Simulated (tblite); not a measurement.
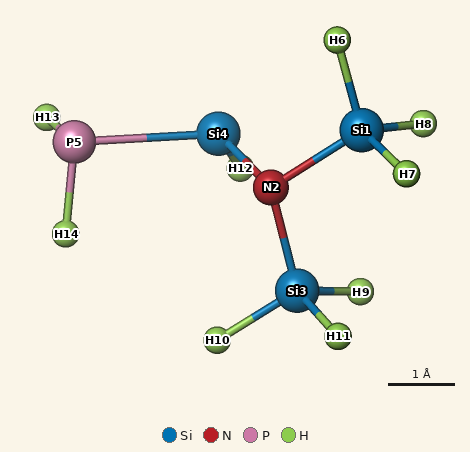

Fig. 1: The structure as given in the input (ball-and-stick view, seen at a tilt; atoms are numbered from 1 in the order of the input).

Si3PNH9 (charge −1): geometry relaxation

Si3PNH9, charge −1, SMILES [SiH3]N([SiH3])[SiH-]P, computed with GFN2-xTB geometry optimisation, gas phase (tblite 0.8.0).

Input file
```
{"job": {"xc": "GFN2-xTB", "basis": "xTB", "kind": "relax"}, "charge": -1, "multiplicity": 1}
Si    -1.729200    -1.029400     0.370200
N     -0.431400     0.042800     0.353800
Si    -0.650100     1.215300    -0.815700
Si     0.993200    -0.830300     0.116400
P      2.576700     0.038100     1.400000
H     -1.546800    -2.031500     1.441400
H     -2.991100    -0.289300     0.654100
H     -1.845500    -1.736300    -0.920500
H     -0.800100     0.605000    -2.162600
H      0.490700     2.147800    -0.821500
H     -1.875800     2.006200    -0.504700
H      1.428000    -0.853100    -1.289300
H      3.680700    -0.557800     0.760400
H      2.699900     1.272000     0.707700
```

The first line tells a small driver script what to run in tblite; the rest is the geometry in Å.

Run on 1 CPU thread, shared host.

Launched with:
```bash
OMP_NUM_THREADS=1 python <driver script> task.json out
```

Output
```
step      E/eV     max force
  0    -419.62394    4.906
  1    -420.04861    2.664
  2    -420.26283    1.326
  3    -420.34552    0.836
  4    -420.39128    0.843
  5    -420.43008    0.686
  6    -420.46576    0.495
  7    -420.49034    0.370
  8    -420.50627    0.476
  9    -420.52270    0.470
 10    -420.53398    0.295
 11    -420.54714    0.301
 12    -420.56129    0.422
 13    -420.57807    0.468
 14    -420.59462    0.377
 15    -420.60652    0.227
 16    -420.61362    0.218
 17    -420.61959    0.287
 18    -420.62821    0.301
 19    -420.63772    0.320
 20    -420.64403    0.200
 21    -420.64630    0.127
 22    -420.64790    0.146
 23    -420.65046    0.215
 24    -420.65484    0.295
 25    -420.66110    0.327
 26    -420.66779    0.244
 27    -420.67274    0.172
 28    -420.67510    0.131
 29    -420.67714    0.165
 30    -420.67972    0.161
 31    -420.68205    0.168
 32    -420.68436    0.152
 33    -420.68639    0.145
 34    -420.68788    0.115
 35    -420.68912    0.082
 36    -420.69054    0.109
 37    -420.69231    0.124
 38    -420.69426    0.116
 39    -420.69573    0.091
 40    -420.69672    0.124
 41    -420.69768    0.119
 42    -420.69854    0.105
 43    -420.69933    0.079
 44    -420.70018    0.095
 45    -420.70161    0.117
 46    -420.70346    0.128
 47    -420.70606    0.149
 48    -420.70917    0.132
 49    -420.71213    0.132
 50    -420.71481    0.226
 51    -420.69908    0.567
 52    -420.71825    0.141
 53    -420.72055    0.159
 54    -420.72644    0.339
 55    -420.73022    0.109
 56    -420.73198    0.107
 57    -420.73500    0.122
 58    -420.73661    0.124
 59    -420.74016    0.134
 60    -420.74218    0.138
 61    -420.74425    0.132
 62    -420.74667    0.143
 63    -420.75081    0.198
 64    -420.75690    0.257
 65    -420.76318    0.282
 66    -420.76211    0.560
 67    -420.77282    0.111
 68    -420.77464    0.079
 69    -420.77681    0.095
 70    -420.77788    0.093
 71    -420.78132    0.130
 72    -420.78374    0.119
 73    -420.78649    0.109
 74    -420.78850    0.109
 75    -420.79002    0.131
 76    -420.79108    0.122
 77    -420.79246    0.099
 78    -420.79457    0.156
 79    -420.79725    0.183
 80    -420.80125    0.204
 81    -420.80642    0.209
 82    -420.81194    0.205
 83    -420.81738    0.179
 84    -420.82256    0.257
 85    -420.78466    1.328
 86    -420.81496    0.411
 87    -420.82739    0.350
 88    -420.83431    0.161
 89    -420.83648    0.146
 90    -420.84455    0.365
 91    -420.84919    0.152
 92    -420.85243    0.121
 93    -420.85926    0.229
 94    -420.86010    0.199
 95    -420.86223    0.121
 96    -420.86426    0.161
 97    -420.86694    0.188
 98    -420.86957    0.110
 99    -420.87117    0.099
100    -420.87348    0.104
101    -420.87567    0.121
102    -420.87760    0.164
103    -420.87926    0.132
104    -420.88152    0.174
105    -420.88512    0.174
106    -420.88958    0.171
107    -420.89334    0.161
108    -420.89659    0.131
109    -420.89872    0.228
110    -420.89997    0.134
111    -420.90225    0.110
112    -420.90423    0.148
113    -420.90603    0.114
114    -420.90726    0.069
115    -420.90821    0.074
116    -420.90887    0.067
117    -420.90936    0.057
118    -420.90975    0.052
119    -420.91007    0.045
120    -420.91032    0.038
121    -420.91058    0.041
122    -420.91088    0.047
123    -420.91147    0.055
124    -420.91228    0.067
125    -420.91315    0.058
126    -420.91360    0.036
127    -420.91373    0.086
128    -420.91391    0.038
129    -420.91406    0.032
130    -420.91454    0.029
131    -420.91479    0.028
132    -420.91526    0.036
133    -420.91571    0.037
134    -420.91620    0.062
135    -420.91665    0.066
136    -420.91678    0.089
137    -420.91772    0.119
138    -420.91849    0.091
139    -420.92155    0.094
140    -420.92295    0.131
141    -420.92402    0.118
142    -420.92529    0.121
143    -420.92710    0.084
144    -420.92887    0.079
145    -420.92991    0.076
146    -420.93099    0.108
147    -420.93177    0.106
148    -420.93262    0.081
149    -420.93334    0.089
150    -420.93394    0.070
151    -420.93439    0.054
152    -420.93476    0.051
153    -420.93516    0.050
154    -420.93557    0.046
155    -420.93583    0.036
156    -420.93602    0.030
157    -420.93617    0.028
158    -420.93631    0.025
159    -420.93643    0.024
160    -420.93652    0.027
161    -420.93661    0.024
162    -420.93670    0.026
163    -420.93680    0.027
164    -420.93690    0.022
165    -420.93701    0.034
166    -420.93712    0.024
167    -420.93722    0.034
168    -420.93731    0.031
169    -420.93741    0.031
170    -420.93753    0.032
171    -420.93768    0.028
172    -420.93780    0.023
173    -420.93789    0.023
174    -420.93798    0.028
175    -420.93809    0.031
176    -420.93820    0.029
177    -420.93830    0.024
178    -420.93838    0.023
179    -420.93844    0.019
180    -420.93850    0.019
181    -420.93856    0.020
182    -420.93863    0.021
183    -420.93873    0.024
184    -420.93887    0.031
185    -420.93900    0.029
186    -420.93908    0.021
187    -420.93914    0.019
188    -420.93919    0.021
189    -420.93928    0.028
190    -420.93938    0.032
191    -420.93948    0.023
192    -420.93955    0.019
193    -420.93962    0.028
194    -420.93970    0.022
195    -420.93981    0.020
196    -420.93989    0.023
197    -420.93996    0.023
198    -420.94002    0.021
199    -420.94007    0.016
200    -420.94011    0.016
201    -420.94014    0.016
202    -420.94017    0.020
203    -420.94020    0.019
204    -420.94023    0.009
205    -420.94024    0.008
206    -420.94025    0.008
207    -420.94025    0.008
208    -420.94026    0.005
209    -420.94026    0.007
210    -420.94027    0.005
211    -420.94027    0.005
212    -420.94027    0.003
213    -420.94028    0.003
214    -420.94028    0.004
215    -420.94028    0.004
216    -420.94028    0.004
217    -420.94028    0.003
218    -420.94029    0.003
219    -420.94029    0.004
220    -420.94029    0.005
221    -420.94029    0.006
222    -420.94029    0.006
223    -420.94030    0.006
224    -420.94030    0.008
225    -420.94031    0.007
226    -420.94031    0.007
227    -420.94031    0.007
228    -420.94032    0.006
229    -420.94032    0.009
230    -420.94033    0.009
231    -420.94033    0.007
232    -420.94034    0.006
233    -420.94034    0.007
234    -420.94034    0.008
235    -420.94035    0.007
236    -420.94036    0.006
237    -420.94036    0.006
238    -420.94036    0.007
239    -420.94037    0.008
240    -420.94037    0.008
241    -420.94038    0.006
242    -420.94038    0.007
243    -420.94039    0.010
244    -420.94040    0.010
245    -420.94041    0.011
246    -420.94042    0.008
247    -420.94043    0.006
248    -420.94043    0.007
249    -420.94043    0.005
250    -420.94044    0.004
251    -420.94044    0.004
252    -420.94044    0.004
253    -420.94044    0.003
254    -420.94044    0.002
```

Trajectory as extended XYZ (Å, eV, eV/Å), 12 frames, from step=0 to step=254
```
14
Properties=species:S:1:pos:R:3:forces:R:3 step=0 energy=-419.62394
Si   -1.7292   -1.0294    0.3702   -0.9610  -1.4360   0.6020
N    -0.4314    0.0428    0.3538   -1.4650   1.8840   0.4460
Si   -0.6501    1.2153   -0.8157   -0.2840   1.8030  -0.9280
Si    0.9932   -0.8303    0.1164    2.2620  -4.2790   0.7990
P     2.5767    0.0381    1.4000    0.6610   1.3230  -0.1240
H    -1.5468   -2.0315    1.4414   -0.0270   0.3170  -0.2770
H    -2.9911   -0.2893    0.6541    0.1470  -0.0980  -0.1610
H    -1.8455   -1.7363   -0.9205   -0.1440   0.0470   0.1320
H    -0.8001    0.6050   -2.1626   -0.0830   0.2460   0.0410
H     0.4907    2.1478   -0.8215   -0.1220  -0.0460  -0.0300
H    -1.8758    2.0062   -0.5047    0.1950  -0.1540  -0.1310
H     1.4280   -0.8531   -1.2893    0.1390   0.7710  -0.6510
H     3.6807   -0.5578    0.7604   -0.6780   0.2630  -0.0610
H     2.6999    1.2720    0.7077    0.3580  -0.6400   0.3430
14
Properties=species:S:1:pos:R:3:forces:R:3 step=23 energy=-420.65046
Si   -1.8089   -1.1480    0.3627   -0.0010  -0.0680   0.0800
N    -0.4836   -0.1141    0.0646    0.0610  -0.0640   0.0480
Si   -0.6236    1.3036   -0.8734   -0.0070   0.0390   0.0810
Si    1.0820   -1.0670    0.2814   -0.0920  -0.0430  -0.0800
P     2.6029    0.2099    1.4011    0.0540   0.1220  -0.1690
H    -1.5602   -2.0025    1.5227    0.0070   0.0690  -0.0070
H    -3.0364   -0.3688    0.6103   -0.0180   0.0290  -0.0280
H    -2.1110   -2.0363   -0.7741    0.0070  -0.0170  -0.0430
H    -0.7953    1.0182   -2.3144   -0.0430   0.0170  -0.0360
H     0.5487    2.1716   -0.7452    0.0180  -0.0010   0.0630
H    -1.8153    2.0622   -0.4323    0.0530  -0.0250  -0.0370
H     1.5994   -0.7462   -1.1081   -0.0070  -0.0360  -0.0580
H     3.5637   -0.5420    0.7583   -0.0190   0.0330   0.1290
H     2.8371    1.2588    0.5361   -0.0130  -0.0550   0.0570
14
Properties=species:S:1:pos:R:3:forces:R:3 step=46 energy=-420.70346
Si   -1.8195   -1.1899    0.3555   -0.0150   0.0120  -0.0420
N    -0.4952   -0.1894   -0.0381    0.0130   0.0190   0.0280
Si   -0.5943    1.3324   -0.8004    0.0300  -0.0550  -0.1000
Si    1.0833   -1.0945    0.1767    0.0460   0.0000  -0.0230
P     2.4474    0.3821    1.2500    0.1150  -0.0500  -0.0240
H    -1.6024   -1.9008    1.6133    0.0060   0.0210   0.0450
H    -3.0458   -0.3738    0.4697    0.0040  -0.0590  -0.0220
H    -2.0675   -2.2131   -0.6802    0.0060   0.0250  -0.0080
H    -0.7302    1.2100   -2.2748   -0.0440   0.0160   0.0480
H     0.5900    2.1560   -0.5552   -0.0040   0.0140   0.0560
H    -1.7814    2.0381   -0.2959   -0.0610   0.0650  -0.0110
H     1.5753   -0.8510   -1.2457   -0.0110  -0.0030   0.0440
H     3.4984   -0.4899    1.0673   -0.0540   0.0020   0.0520
H     2.9411    1.1833    0.2475   -0.0320  -0.0070  -0.0410
14
Properties=species:S:1:pos:R:3:forces:R:3 step=69 energy=-420.77681
Si   -1.7624   -1.2184    0.3062    0.0200  -0.0090   0.0620
N    -0.5417   -0.0519    0.0628   -0.0260  -0.0060   0.0160
Si   -0.6963    1.4677   -0.6915   -0.0200   0.0240   0.0230
Si    1.0310   -0.9688    0.2570    0.0100   0.0190  -0.0440
P     2.6046    0.5443    0.9405    0.0460  -0.0340  -0.0390
H    -1.6787   -1.7041    1.6864   -0.0460  -0.0390  -0.0390
H    -3.0984   -0.6270    0.0956    0.0230  -0.0340  -0.0320
H    -1.6088   -2.3634   -0.6057   -0.0660   0.0360   0.0230
H    -0.7553    1.3971   -2.1709   -0.0070   0.0000  -0.0100
H     0.4362    2.2983   -0.2969    0.0350   0.0880  -0.0070
H    -1.9550    2.1212   -0.2719    0.0150  -0.0400   0.0120
H     1.3640   -0.8975   -1.2271    0.0370  -0.0570  -0.0080
H     3.3665   -0.4812    1.4540   -0.0240   0.0840  -0.0150
H     3.2936    0.4832   -0.2489    0.0020  -0.0320   0.0560
14
Properties=species:S:1:pos:R:3:forces:R:3 step=92 energy=-420.85243
Si   -1.7330   -1.2026    0.2390    0.0610  -0.0630   0.0580
N    -0.5028   -0.0271    0.0758   -0.0330  -0.0160   0.0050
Si   -0.7649    1.5353   -0.5628    0.0770   0.0270   0.0900
Si    1.0915   -0.9198    0.2580   -0.0300   0.0270  -0.0870
P     2.7911    0.5828    0.4279   -0.0760   0.0300  -0.0750
H    -1.8353   -1.6303    1.6384    0.0600  -0.0380  -0.0020
H    -3.0510   -0.6671   -0.1393    0.0020   0.0250  -0.0440
H    -1.4884   -2.3911   -0.5895   -0.0140   0.0420   0.0160
H    -0.8109    1.5351   -2.0395   -0.0100   0.0650  -0.0290
H     0.2430    2.4899   -0.0916   -0.0010  -0.0840  -0.0300
H    -2.0824    2.0221   -0.0895    0.0390  -0.0220  -0.0480
H     1.3155   -1.1284   -1.2417   -0.0500   0.0250   0.0910
H     3.2167    0.0970    1.6417   -0.0290   0.0130   0.0150
H     3.6102   -0.2963   -0.2373    0.0030  -0.0300   0.0390
14
Properties=species:S:1:pos:R:3:forces:R:3 step=115 energy=-420.90821
Si   -1.7337   -1.2464    0.2211    0.0110   0.0130   0.0430
N    -0.5129   -0.0643    0.0491    0.0070   0.0010  -0.0310
Si   -0.6914    1.5365   -0.5142   -0.0220   0.0030   0.0220
Si    1.0744   -0.9563    0.2185    0.0720  -0.0140   0.0060
P     2.7482    0.5610    0.1232    0.0080  -0.0220  -0.0050
H    -1.6913   -1.7873    1.5840   -0.0080  -0.0040  -0.0310
H    -3.0594   -0.6553   -0.0233    0.0090  -0.0130  -0.0170
H    -1.5617   -2.3787   -0.6997   -0.0270   0.0310  -0.0090
H    -0.7374    1.6653   -1.9870    0.0030  -0.0090   0.0000
H     0.3846    2.3767    0.0139   -0.0080  -0.0080   0.0030
H    -1.9799    2.0596   -0.0127   -0.0070   0.0080  -0.0040
H     1.2360   -1.2970   -1.2609   -0.0290  -0.0110   0.0370
H     2.8825    0.6691    1.4906   -0.0030  -0.0030  -0.0170
H     3.6411   -0.4834    0.0871   -0.0050   0.0300   0.0050
14
Properties=species:S:1:pos:R:3:forces:R:3 step=138 energy=-420.91849
Si   -1.7530   -1.2465    0.1697   -0.0040   0.0230  -0.0040
N    -0.4930   -0.1007    0.0590    0.0030  -0.0220   0.0550
Si   -0.6461    1.5086   -0.4889   -0.0210  -0.0350   0.0180
Si    1.1009   -0.9537    0.3577    0.0020  -0.0070  -0.0100
P     2.7535    0.5298   -0.0471   -0.0480   0.0410  -0.0650
H    -1.6233   -1.9849    1.4276    0.0220   0.0050  -0.0190
H    -3.0549   -0.5632    0.1244   -0.0030  -0.0040  -0.0090
H    -1.7575   -2.2409   -0.9164    0.0070   0.0090  -0.0030
H    -0.7004    1.6213   -1.9604    0.0190   0.0310  -0.0170
H     0.4417    2.3341    0.0428   -0.0240  -0.0340  -0.0260
H    -1.9247    2.0503    0.0194    0.0110   0.0160  -0.0080
H     1.2255   -1.5682   -1.0304   -0.0060  -0.0060   0.0290
H     2.7502    1.0318    1.2306    0.0190   0.0430   0.0780
H     3.6803   -0.4184    0.3016    0.0240  -0.0610  -0.0190
14
Properties=species:S:1:pos:R:3:forces:R:3 step=161 energy=-420.93661
Si   -1.7730   -1.2434    0.0906    0.0130  -0.0030  -0.0060
N    -0.5197   -0.0917    0.1464   -0.0010   0.0110  -0.0030
Si   -0.6447    1.4871   -0.4905   -0.0060  -0.0020  -0.0120
Si    1.0864   -0.8248    0.6526   -0.0050   0.0070  -0.0140
P     2.7183    0.5088   -0.1485   -0.0110   0.0040   0.0150
H    -1.5518   -2.1699    1.1995    0.0040  -0.0120   0.0140
H    -3.0768   -0.5755    0.2206   -0.0050   0.0000   0.0090
H    -1.8488   -2.0393   -1.1511   -0.0090   0.0140   0.0010
H    -0.6512    1.5377   -1.9663    0.0040   0.0090  -0.0110
H     0.4435    2.3153    0.0276   -0.0020   0.0030   0.0030
H    -1.9229    2.0834   -0.0491   -0.0030  -0.0090   0.0000
H     1.2156   -1.7805   -0.5215    0.0090  -0.0050   0.0040
H     2.8782    1.2127    1.0255   -0.0050   0.0000   0.0020
H     3.6463   -0.4203    0.2537    0.0160  -0.0170  -0.0030
14
Properties=species:S:1:pos:R:3:forces:R:3 step=184 energy=-420.93887
Si   -1.7735   -1.2351    0.0961    0.0120   0.0040   0.0280
N    -0.5159   -0.0875    0.1332    0.0210  -0.0060  -0.0010
Si   -0.6470    1.4836   -0.5221   -0.0010  -0.0020   0.0020
Si    1.0860   -0.8152    0.6678   -0.0270   0.0040   0.0050
P     2.7288    0.5013   -0.1337    0.0240  -0.0030   0.0090
H    -1.4886   -2.2110    1.1475   -0.0050   0.0000  -0.0100
H    -3.0687   -0.5824    0.3425   -0.0040   0.0050   0.0000
H    -1.9259   -1.9596   -1.1804   -0.0080  -0.0080  -0.0140
H    -0.6273    1.5336   -1.9988    0.0130  -0.0110   0.0030
H     0.4182    2.3346    0.0106   -0.0140  -0.0170  -0.0030
H    -1.9471    2.0550   -0.1126    0.0070   0.0060   0.0030
H     1.2288   -1.7994   -0.4806    0.0000   0.0100  -0.0080
H     2.8800    1.2113    1.0373   -0.0010   0.0060  -0.0010
H     3.6516   -0.4297    0.2828   -0.0170   0.0110  -0.0130
14
Properties=species:S:1:pos:R:3:forces:R:3 step=207 energy=-420.94025
Si   -1.7845   -1.2314    0.1191   -0.0020   0.0020  -0.0070
N    -0.5153   -0.0961    0.1363   -0.0030   0.0030   0.0030
Si   -0.6374    1.4660   -0.5419    0.0000  -0.0010  -0.0030
Si    1.0907   -0.8286    0.6438    0.0010  -0.0010  -0.0020
P     2.7249    0.5333   -0.1013    0.0000   0.0010  -0.0020
H    -1.4675   -2.2421    1.1256   -0.0010   0.0000   0.0040
H    -3.0621   -0.5719    0.4342    0.0030   0.0000   0.0020
H    -2.0015   -1.9184   -1.1708    0.0020   0.0030   0.0010
H    -0.5779    1.4893   -2.0177    0.0020   0.0010   0.0020
H     0.4107    2.3270    0.0067   -0.0030  -0.0040   0.0020
H    -1.9465    2.0423   -0.1706    0.0010  -0.0030   0.0000
H     1.2432   -1.7593   -0.5474   -0.0010   0.0010   0.0010
H     2.8699    1.1971    1.0974    0.0000   0.0000  -0.0010
H     3.6526   -0.4075    0.2764    0.0000   0.0000   0.0010
14
Properties=species:S:1:pos:R:3:forces:R:3 step=230 energy=-420.94033
Si   -1.7859   -1.2305    0.1205    0.0050  -0.0010   0.0080
N    -0.5148   -0.0976    0.1400   -0.0010   0.0020  -0.0030
Si   -0.6349    1.4636   -0.5407   -0.0030   0.0040   0.0020
Si    1.0920   -0.8314    0.6425    0.0000  -0.0020   0.0000
P     2.7238    0.5310   -0.1067    0.0010   0.0040  -0.0040
H    -1.4703   -2.2438    1.1255   -0.0010   0.0030  -0.0020
H    -3.0612   -0.5688    0.4398    0.0000  -0.0010   0.0000
H    -2.0038   -1.9125   -1.1712   -0.0020  -0.0030  -0.0050
H    -0.5619    1.4893   -2.0157    0.0020  -0.0010   0.0030
H     0.4051    2.3268    0.0197   -0.0020  -0.0010   0.0000
H    -1.9494    2.0347   -0.1805    0.0040  -0.0020  -0.0020
H     1.2419   -1.7612   -0.5499   -0.0020   0.0010   0.0030
H     2.8644    1.2038    1.0876    0.0010  -0.0030   0.0000
H     3.6544   -0.4039    0.2786   -0.0010   0.0000   0.0010
14
Properties=species:S:1:pos:R:3:forces:R:3 step=254 energy=-420.94044
Si   -1.7869   -1.2311    0.1233   -0.0020   0.0000  -0.0010
N    -0.5169   -0.0970    0.1429    0.0000  -0.0010   0.0000
Si   -0.6314    1.4656   -0.5355    0.0020  -0.0010  -0.0010
Si    1.0908   -0.8295    0.6440    0.0000   0.0000   0.0000
P     2.7169    0.5325   -0.1181    0.0020  -0.0010   0.0010
H    -1.4742   -2.2397    1.1338    0.0010   0.0000   0.0000
H    -3.0643   -0.5702    0.4357    0.0010   0.0010   0.0000
H    -2.0003   -1.9194   -1.1664    0.0000   0.0000   0.0020
H    -0.5163    1.4981   -2.0071   -0.0010   0.0010   0.0000
H     0.3854    2.3349    0.0579   -0.0010   0.0010   0.0000
H    -1.9597    2.0236   -0.2091   -0.0020   0.0010   0.0000
H     1.2363   -1.7645   -0.5447   -0.0010   0.0000   0.0000
H     2.8701    1.2014    1.0769    0.0000  -0.0010  -0.0010
H     3.6499   -0.4049    0.2559   -0.0010   0.0010   0.0000
```

Summary

| quantity | value |
| --- | --- |
| outcome | converged |
| total energy | −420.9404 eV |
| wall time | 1.5 s |
| peak memory | 0.18 GiB |

Hardware used: one thread of Arm Neoverse V2. The machine was shared with other jobs.
